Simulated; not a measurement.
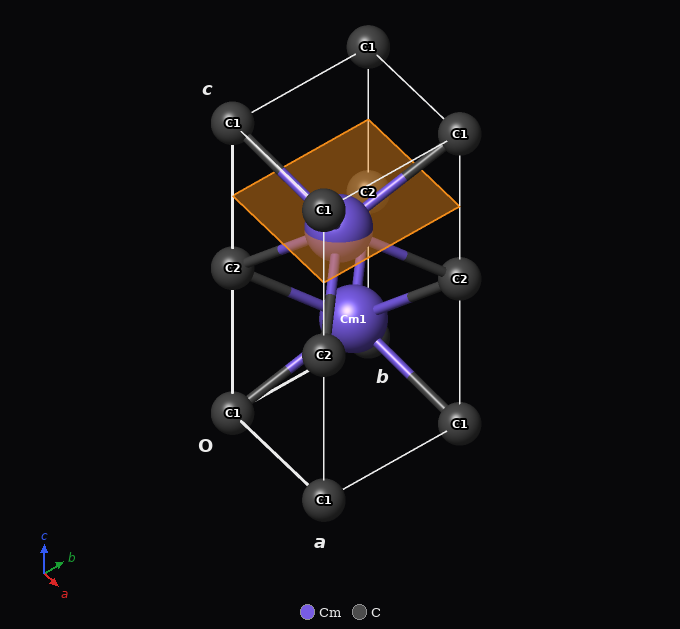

For CmC, the input geometry of an electronic-structure calculation (not necessarily at equilibrium); the starting structure was generated, so it need not be a known form of this composition: the shaded plane is a symmetry element of the crystal. Symmetry computed with spglib at a tolerance of 0.002 Å; standard conventional cell.

a = 3.940 Å, b = 3.940 Å, c = 5.492 Å, α = 90.00°, β = 90.00°, γ = 120.00°.

```csv
atom,x,y,z
Cm1,0.3333,0.6667,0.2500
Cm2,0.6667,0.3333,0.7500
C1,0.0000,0.0000,0.0000
C2,0.0000,0.0000,0.5000
```

### Is it a mirror or a glide plane, and what is the operation?

It is a mirror plane, parallel to (0 0 1), through (1/2, 1/2, 3/4): x, y, z → x, y, −z+3/2.

### Onto which atom does it carry each atom (up to whole multiples of a, b and c)?

Cm1 → Cm1, Cm2 → Cm2, C1 → C2, C2 → C1.

### What is the crystal's space group?

P6₃/mmc (No. 194).

The PBEsol single point behind this (4 atoms in its input) took 6.1 s of wall time on 4 threads (processor not recorded). The program was a development build.
